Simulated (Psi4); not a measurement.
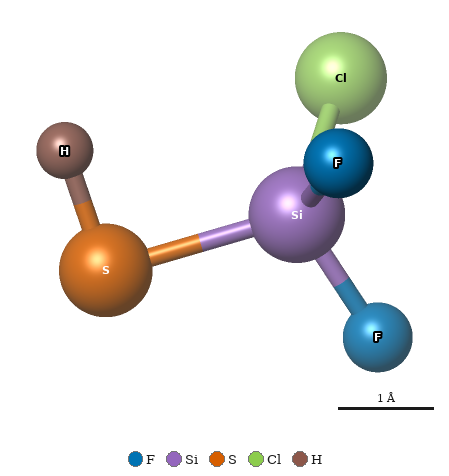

Figure 1. The structure as given in the input (ball-and-stick view, seen at a tilt). Bond lengths as drawn: Cl–Si 2.02 Å, F–Si 1.58 Å, H–S 1.35 Å and S–Si 2.10 Å.

# Energy and gradient calculation, with input and output: SiHSClF$_{2}$

SiHSClF$_{2}$, computed with PBE/6-31G*, RKS (Psi4 1.11).

The geometry comes from this level: PBE0-D4/def2-TZVP.

Input (run.py)
```python
import psi4

psi4.set_memory(1600000000)
psi4.set_num_threads(1)
psi4.core.set_output_file('run.log', False)

m = psi4.geometry("""
F      0.963400    -0.052900     1.442800
Si     0.337800    -0.341700     0.024100
F      0.460600    -1.889100    -0.244500
S     -1.704700     0.119100    -0.051300
Cl     1.458000     0.665600    -1.322100
H     -1.473100     1.435000     0.104800
symmetry c1
""")

options = {'basis': '6-31G*', 'reference': 'rks', 'scf_type': 'df', 'level_shift': 0.5}
psi4.set_options(options)

E = psi4.gradient("pbe", molecule=m)
print('gradient / Eh bohr^-1')
print(E.np.round(6))
```

Launch command:
```bash
python run.py
```

Log
```
gradient() will perform analytic gradient computation.

   => Loading Basis Set <=

    Name: 6-31G*
    Role: ORBITAL
    Keyword: BASIS

         ---------------------------------------------------------
                                   SCF
                              RKS Reference
                        1 Threads,   1525 MiB Core
         ---------------------------------------------------------

  ==> Geometry <==

    Molecular point group: c1
    Full point group: C1

    Geometry (in Angstrom), charge = 0, multiplicity = 1:

       Center              X                  Y                   Z               Mass
    ------------   -----------------  -----------------  -----------------  -----------------
         F            0.728178087292     0.080947906353     1.624448641525    18.998403162730
         SI           0.102578087292    -0.207852093647     0.205748641525    27.976926534650
         F            0.225378087292    -1.755252093647    -0.062851358475    18.998403162730
         S           -1.939921912708     0.252947906353     0.130348641525    31.972071174400
         CL           1.222778087292     0.799447906353    -1.140451358475    34.968852682000
         H           -1.708321912708     1.568847906353     0.286448641525     1.007825032230

  Running in c1 symmetry.

  Rotational constants: A =      0.09928  B =      0.06391  C =      0.05462 [cm^-1]
  Rotational constants: A =   2976.22393  B =   1915.92115  C =   1637.34221 [MHz]
  Nuclear repulsion =  382.733671133014241

  Charge       = 0
  Multiplicity = 1
  Electrons    = 66
  Nalpha       = 33
  Nbeta        = 33

  ==> Algorithm <==

  SCF Algorithm Type is DF.
  DIIS enabled.
  MOM disabled.
  Fractional occupation disabled.
  Guess Type is SAD.
  Energy threshold   = 1.00e-08
  Density threshold  = 1.00e-08
  Integral threshold = 1.00e-12

  ==> Primary Basis <==

  Basis Set: 6-31G*
    Blend: 6-31G*
    Number of shells: 38
    Number of basis functions: 89
    Number of Cartesian functions: 89
    Spherical Harmonics?: false
    Max angular momentum: 2

  ==> DFT Potential <==

   => LibXC <=

    Version 7.1.2

   => Composite Functional: PBE <=

    PBE GGA Exchange-Correlation Functional

    Deriv               =              1
    GGA                 =           TRUE
    Meta                =          FALSE

    Exchange Hybrid     =          FALSE
    MP2 Hybrid          =          FALSE

   => Exchange Functionals <=

    1.0000     XC_GGA_X_PBE

   => Correlation Functionals <=

    1.0000     XC_GGA_C_PBE

   => LibXC Density Thresholds  <==

    XC_GGA_C_PBE:  1.00E-12
    XC_GGA_X_PBE:  1.00E-15

   => Molecular Quadrature <=

    Radial Scheme          =       TREUTLER
    Pruning Scheme         =           NONE
    Nuclear Scheme         =       TREUTLER

    Blocking Scheme        =         OCTREE
    BS radius alpha        =              1
    Pruning alpha          =              1
    Radial Points          =             75
    Spherical Points       =            302
    Total Points           =         128816
    Total Blocks           =           1029
    Max Points             =            255
    Max Functions          =             86
    Weights Tolerance      =       1.00E-15

   => Loading Basis Set <=

    Name: (6-31G* AUX)
    Role: JKFIT
    Keyword: DF_BASIS_SCF

  ==> Integral Setup <==

  DFHelper Memory: AOs need 0.038 GiB; user supplied 0.865 GiB.
  SCF_SUBTYPE=INCORE selected. In-core MEM_DF algorithm will be used.
  Using in-core AOs.

  ==> MemDFJK: Density-Fitted J/K Matrices <==

    J tasked:                   Yes
    K tasked:                    No
    wK tasked:                   No
    Memory [MiB]:               885
    Algorithm:                 Core
    Schwarz Cutoff:           1E-12
    Mask sparsity (%):       1.9694
    Fitting Condition:        1E-10

   => Auxiliary Basis Set <=

  Basis Set: (6-31G* AUX)
    Blend: CC-PVDZ-JKFIT
    Number of shells: 165
    Number of basis functions: 577
    Number of Cartesian functions: 577
    Spherical Harmonics?: false
    Max angular momentum: 3

  Cached 100.0% of DFT collocation blocks in 0.253 [GiB].

  Minimum eigenvalue in the overlap matrix is 5.0907472307E-03.
  Reciprocal condition number of the overlap matrix is 8.7870516651E-04.
    Using symmetric orthogonalization.

  ==> Pre-Iterations <==

  SCF Guess: Superposition of Atomic Densities via on-the-fly atomic UHF (no occupation information).

   -------------------------
    Irrep   Nso     Nmo
   -------------------------
     A         89      89
   -------------------------
    Total      89      89
   -------------------------

  ==> Iterations <==

                           Total Energy        Delta E     RMS |[F,P]|

   @DF-RKS iter SAD: -1347.49151743025095   -1.34749e+03   0.00000e+00
   @DF-RKS iter   1: -1347.49350324727925   -1.98582e-03   6.25820e-03 DIIS/ADIIS
   @DF-RKS iter   2: -1347.36871214816301    1.24791e-01   9.53927e-03 DIIS/ADIIS
   @DF-RKS iter   3: -1347.61009386234468   -2.41382e-01   1.59273e-03 DIIS/ADIIS
   @DF-RKS iter   4: -1347.61910206325842   -9.00820e-03   1.94554e-04 DIIS/ADIIS
   @DF-RKS iter   5: -1347.61923478088875   -1.32718e-04   8.05736e-05 DIIS
   @DF-RKS iter   6: -1347.61926684416358   -3.20633e-05   2.27207e-05 DIIS
   @DF-RKS iter   7: -1347.61926886909396   -2.02493e-06   7.93007e-06 DIIS
   @DF-RKS iter   8: -1347.61926904155234   -1.72458e-07   2.27317e-06 DIIS
   @DF-RKS iter   9: -1347.61926905673772   -1.51854e-08   5.51824e-07 DIIS
   @DF-RKS iter  10: -1347.61926905798214   -1.24442e-09   7.91750e-08 DIIS
   @DF-RKS iter  11: -1347.61926905800806   -2.59206e-11   3.25476e-08 DIIS
   @DF-RKS iter  12: -1347.61926905801033   -2.27374e-12   6.86350e-09 DIIS
  Energy and wave function converged.

  ==> Post-Iterations <==

   Electrons on quadrature grid:
      Ntotal   =   65.9999701794 ; deviation = -2.982e-05

    Orbital Energies [Eh]
    ---------------------

    Doubly Occupied:

       1A   -100.701234     2A    -88.092175     3A    -65.549820
       4A    -24.301870     5A    -24.301277     6A     -9.201704
       7A     -7.707771     8A     -7.024387     9A     -7.017069
      10A     -7.016719    11A     -5.730286    12A     -5.726975
      13A     -5.720046    14A     -5.173243    15A     -3.585661
      16A     -3.585130    17A     -3.583888    18A     -1.125366
      19A     -1.106128    20A     -0.786376    21A     -0.707514
      22A     -0.522092    23A     -0.458884    24A     -0.439518
      25A     -0.436546    26A     -0.398714    27A     -0.388351
      28A     -0.384713    29A     -0.373837    30A     -0.335111
      31A     -0.314367    32A     -0.312205    33A     -0.258870

    Virtual:

      34A     -0.037210    35A     -0.021281    36A      0.018577
      37A      0.037674    38A      0.060201    39A      0.143503
      40A      0.180758    41A      0.242806    42A      0.248203
      43A      0.274450    44A      0.317362    45A      0.338732
      46A      0.349301    47A      0.414291    48A      0.435067
      49A      0.444978    50A      0.455235    51A      0.473772
      52A      0.525678    53A      0.588890    54A      0.644991
      55A      0.690034    56A      0.700056    57A      0.738008
      58A      0.757281    59A      0.771166    60A      0.786645
      61A      0.840919    62A      0.881393    63A      0.892503
      64A      1.020441    65A      1.110132    66A      1.142993
      67A      1.155211    68A      1.168657    69A      1.201281
      70A      1.279543    71A      1.301449    72A      1.345145
      73A      1.525029    74A      1.660015    75A      1.726413
      76A      1.739908    77A      1.745724    78A      1.752935
      79A      1.757996    80A      1.931255    81A      1.950283
      82A      2.116419    83A      2.748903    84A      2.799228
      85A      2.848347    86A      3.780412    87A      4.049360
      88A      4.140740    89A      4.346851

    Final Occupation by Irrep:
              A
    DOCC [    33 ]
    NA   [    33 ]
    NB   [    33 ]

  @DF-RKS Final Energy: -1347.61926905801033

   => Energetics <=

    Nuclear Repulsion Energy =            382.7336711330142407
    One-Electron Energy =               -2628.2338086191539333
    Two-Electron Energy =                 993.4575899768968839
    DFT Exchange-Correlation Energy =     -95.5767215487678214
    Empirical Dispersion Energy =           0.0000000000000000
    VV10 Nonlocal Energy =                  0.0000000000000000
    Total Energy =                      -1347.6192690580103317

Computation Completed

Properties will be evaluated at   0.000000,   0.000000,   0.000000 [a0]

Properties computed using the SCF density matrix

 Multipole Moments:

 ------------------------------------------------------------------------------------
     Multipole            Electronic (a.u.)      Nuclear  (a.u.)        Total (a.u.)
 ------------------------------------------------------------------------------------

 L = 1.  Multiply by 2.5417464519 to convert [e a0] to [Debye]
 Dipole X            :          3.4426308           -3.6693686           -0.2267378
 Dipole Y            :         -1.8318010            2.3205115            0.4887105
 Dipole Z            :          0.1805031           -0.1526703            0.0278328
 Magnitude           :                                                    0.5394652

 ------------------------------------------------------------------------------------

	total time  =          4 seconds =       0.07 minutes

         ------------------------------------------------------------
                                   SCF GRAD
         ------------------------------------------------------------

  ==> Geometry <==

    Molecular point group: c1
    Full point group: C1

    Geometry (in Angstrom), charge = 0, multiplicity = 1:

       Center              X                  Y                   Z               Mass
    ------------   -----------------  -----------------  -----------------  -----------------
         F            0.728178087292     0.080947906353     1.624448641525    18.998403162730
         SI           0.102578087292    -0.207852093647     0.205748641525    27.976926534650
         F            0.225378087292    -1.755252093647    -0.062851358475    18.998403162730
         S           -1.939921912708     0.252947906353     0.130348641525    31.972071174400
         CL           1.222778087292     0.799447906353    -1.140451358475    34.968852682000
         H           -1.708321912708     1.568847906353     0.286448641525     1.007825032230

  Nuclear repulsion =  382.733671133014241

  ==> Basis Set <==

  Basis Set: 6-31G*
    Blend: 6-31G*
    Number of shells: 38
    Number of basis functions: 89
    Number of Cartesian functions: 89
    Spherical Harmonics?: false
    Max angular momentum: 2

  ==> DFJKGrad: Density-Fitted SCF Gradients <==

    Gradient:                    1
    J tasked:                  Yes
    K tasked:                   No
    wK tasked:                  No
    Integrals threads:           1
    Memory [MiB]:             1144
    Schwarz Cutoff:          1E-12
    Fitting Condition:       1E-10

   => Auxiliary Basis Set <=

  Basis Set: (6-31G* AUX)
    Blend: CC-PVDZ-JKFIT
    Number of shells: 165
    Number of basis functions: 577
    Number of Cartesian functions: 577
    Spherical Harmonics?: false
    Max angular momentum: 3

  ==> DFT Potential <==

   => LibXC <=

    Version 7.1.2

   => Composite Functional: PBE <=

    PBE GGA Exchange-Correlation Functional

    Deriv               =              1
    GGA                 =           TRUE
    Meta                =          FALSE

    Exchange Hybrid     =          FALSE
    MP2 Hybrid          =          FALSE

   => Exchange Functionals <=

    1.0000     XC_GGA_X_PBE

   => Correlation Functionals <=

    1.0000     XC_GGA_C_PBE

   => LibXC Density Thresholds  <==

    XC_GGA_C_PBE:  1.00E-12
    XC_GGA_X_PBE:  1.00E-15

   => Molecular Quadrature <=

    Radial Scheme          =       TREUTLER
    Pruning Scheme         =           NONE
    Nuclear Scheme         =       TREUTLER

    Blocking Scheme        =         OCTREE
    BS radius alpha        =              1
    Pruning alpha          =              1
    Radial Points          =             75
    Spherical Points       =            302
    Total Points           =         128816
    Total Blocks           =           1029
    Max Points             =            255
    Max Functions          =             86
    Weights Tolerance      =       1.00E-15

  -Total Gradient:
     Atom            X                  Y                   Z
    ------   -----------------  -----------------  -----------------
       1       -0.009256345969    -0.005254973877    -0.022035923980
       2        0.008305262964    -0.006685374439     0.007844694632
       3       -0.001453989322     0.022618215668     0.004913295492
       4        0.008819991693     0.003928377238     0.001509758582
       5       -0.006683080144    -0.006799999501     0.008523028382
       6        0.000745060240    -0.008137803478    -0.000907984871

	total time  =          1 seconds =       0.02 minutes
```

Standard output
```
gradient / Eh bohr^-1
[[-0.009256 -0.005255 -0.022036]
 [ 0.008305 -0.006685  0.007845]
 [-0.001454  0.022618  0.004913]
 [ 0.00882   0.003928  0.00151 ]
 [-0.006683 -0.0068    0.008523]
 [ 0.000745 -0.008138 -0.000908]]
```

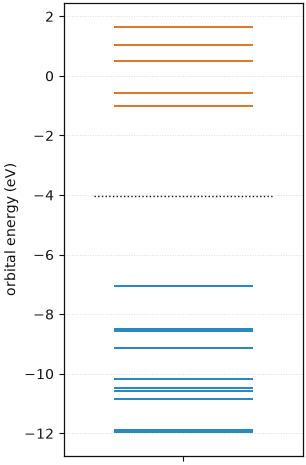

Figure 2. Orbital energies near the frontier; the dotted line parts filled from empty levels, and levels within 0.02 eV of each other stand side by side. Highest filled −7.04 eV, lowest empty −1.01 eV, 6.03 eV apart.

Results in brief

| quantity | value |
| --- | --- |
| outcome | converged |
| total energy | −1347.619269 hartree |
| basis functions | 89 |
| largest force | 1.258 eV/Å |
| HOMO | −7.04 eV |
| LUMO | −1.01 eV |
| dipole moment | 1.37 D |
| hardware | 1 thread of Intel Xeon (Granite Rapids), 16 GiB of memory available, shared host |
| wall time | 6.3 s |
| peak memory | 0.51 GiB |
